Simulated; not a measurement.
For Es in [Rn] 5f11 7s2, the spin moment of the 5f shell is fixed at a series of values. Computed with the in-house radial solver: scalar-relativistic Kohn-Sham, LDA (Slater exchange, Perdew-Wang correlation), spin-polarised, spherical densities, finite nucleus. Wanted, and plotted below: the energy and the exchange splitting.

The energy falls with the moment, to −1.18 eV at M = 3 μB, the largest moment run, in line with Hund's first rule (at fractional spins the functional's fractional-spin error adds to the fall). A fit E = −I M²/4 gives an exchange integral I of about 0.52 eV, and the exchange splitting grows nearly in proportion to M, to 1.57 eV (0.52 eV per μB).

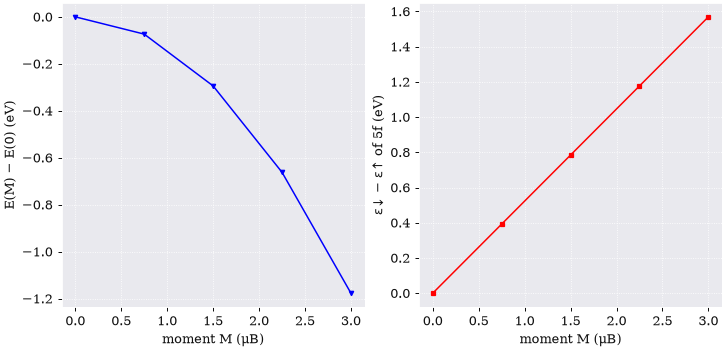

Time and hardware: 5 timed runs behind this needed 0.38 to 0.39 s of wall time each (median 0.39 s), on one thread (processor not recorded).
